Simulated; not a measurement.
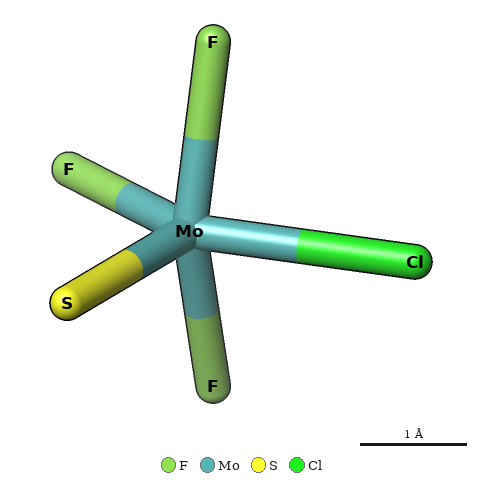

The structure as it stands in the input.

The calculation was set up as follows.

```yaml
crystal:
  periodic: [false, false, false]
  atoms:
    - {symbol: F, position_ang: [-1.369335, 0.742577, -0.968270]}
    - {symbol: Mo, position_ang: [-0.014815, -0.063188, -0.024182]}
    - {symbol: F, position_ang: [-1.040069, -1.583177, -0.179142]}
    - {symbol: F, position_ang: [0.640798, -0.864263, 1.493625]}
    - {symbol: S, position_ang: [1.527497, -0.214175, -1.382034]}
    - {symbol: Cl, position_ang: [0.297925, 1.918327, 1.013802]}
basis:
  gaussian: {orbitals: def2-SVP}
hamiltonian: {xc: {name: BLYP}}
md: {timestep: 1 fs, n_steps: 30, ensemble: nvt_langevin, temperature: 300, initial_velocities: maxwell_boltzmann, friction: 0.01, seed: 489}
```

Command:

```sh
dft run in.yaml --threads 4 --pin off --events-out ev --progress --plain --max-ram 10444MiB
```

Output (its end):

```
mean field -33355.89124730 eV, -1225.8063939031 hartree, gradient 1.2e-5 eV, S^2 0.000000; 1 other end points of the search recorded, 0 dependent functions left out
the calculation of the forces begins
reference -33355.89165776 eV, -1225.8064089873 hartree; 37, 37 occupied and 72, 72 virtual orbitals, 1147 factors
md step    30: t =    30.00 fs  T =   218.2 K  F+E_penalty+E_count = -33355.89124730 eV  E_kin = 0.169198 eV  (37 SCF iters)
Total energy: -33355.89165776 eV, -1225.8064089873 hartree
Atom 0 at    -1.480968     0.812325    -0.859621 Å, force     0.849116    -0.318660     0.223148 eV/Å
Atom 1 at    -0.010086    -0.072364    -0.039405 Å, force     0.077288    -0.426421    -0.243177 eV/Å
Atom 2 at    -1.112406    -1.601461    -0.223887 Å, force     0.492122     0.430684     0.102483 eV/Å
Atom 3 at     0.727029    -0.957563     1.466535 Å, force    -0.335460     0.233919    -0.680902 eV/Å
Atom 4 at     1.558338    -0.262739    -1.520722 Å, force    -1.066827     0.231164     0.835214 eV/Å
Atom 5 at     0.403003     1.901109     1.119095 Å, force    -0.016239    -0.150686    -0.236766 eV/Å
Dipole moment:     0.248232     0.095535    -0.137504 e Å
```

The run converged.

The calculation behind this (6 atoms in its input) took 29 s of wall time on 4 threads of Intel Xeon Platinum 8488C. The host was shared with other jobs. The program was a development build.
